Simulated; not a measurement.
# Single-point calculation of CH2Cl2GeO

- system: CH2Cl2GeO
- method: RKS PBE, rpa/def2-TZVPPP

The geometry comes from this level: PBE0-D4/def2-TZVP.

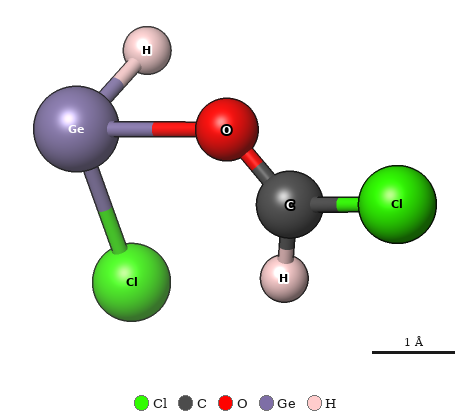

Figure 1. The input geometry (ball-and-stick view, seen at a tilt). Sticks mark near contacts.

The input:
```yaml
crystal:
  periodic: [false, false, false]
  atoms:
    - {symbol: Cl, position_ang: [-1.784923, -2.254938, 0.030778]}
    - {symbol: C, position_ang: [-0.754754, -0.899502, -0.153618]}
    - {symbol: O, position_ang: [-0.690358, -0.034876, 0.675069]}
    - {symbol: Ge, position_ang: [0.480764, 1.850678, 0.437279]}
    - {symbol: Cl, position_ang: [1.490159, 1.031791, -1.397277]}
    - {symbol: H, position_ang: [-0.172782, -0.898484, -1.081172]}
    - {symbol: H, position_ang: [1.492994, 1.137332, 1.443242]}
basis:
  gaussian: {orbitals: def2-TZVPPP}
hamiltonian: {xc: {name: PBE}}
correlation: {method: rpa}
```

Hardware: 4 threads of Intel Xeon @ 2.80GHz, 23 GiB of memory available, shared host.

Launch command:
```bash
dft run in.yaml --threads 4 --pin off --events-out ev --progress --plain --max-ram 10444MiB
```

Output:
```
Error: [file] can't be read: No such file or directory (os error 2)
```

What the run reported:

| quantity | value |
| --- | --- |
| outcome | refused by the program |

What went wrong:

A setting was made wrong on purpose: basis. The program refused the input: “[file] can't be read: No such file or directory (os error 2)”

The run behind this (7 atoms in its input) lasted 0.05 s of wall time on 4 threads of Intel Xeon at 2.8 GHz. The machine was shared, and the program was a development build.
